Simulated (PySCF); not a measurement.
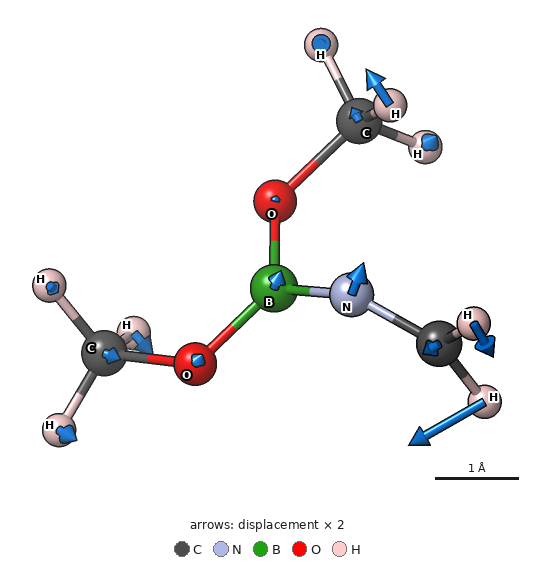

This is a relaxation of C$_{3}$H$_{8}$BNO$_{2}$. The starting structure is drawn; blue arrows show the displacements, magnified 2 times. The two geometries are superimposed by the best rigid fit.

Style: ball-and-stick. Shown from a free direction.

The start comes from GFN2-xTB. Its atoms were then displaced at random by about 0.01 Å.

The calculation used PBE0-D3(BJ)/def2-SVP geometry optimisation, gas phase in PySCF. 

Question: Describe the change and its energy.

Answer: The largest move after the best rigid fit is that of an H atom, 0.54 Å. Largest moves by element: H 0.54 Å, N 0.22 Å, C 0.14 Å, B 0.14 Å, O 0.10 Å. Among the contacts that change: C–O 1.445 → 1.404 Å, B–O 1.324 → 1.358 Å, C–H 1.078 → 1.106 Å, C–H 1.119 → 1.100 Å. Bond angles that change, for instance: C–N–B 142.2° → 128.2°, H–C–H 118.3° → 115.1°, O–C–H 105.8° → 108.5°. Over 8 geometry steps the energy falls by 4.09 kcal/mol.

Cost: the PBE0-D3(BJ)/def2-SVP geometry optimisation behind this (15 atoms in its input) took 1.9 min on one thread of Arm Neoverse N1, with a peak memory of 0.53 GiB. The host was shared with other jobs.
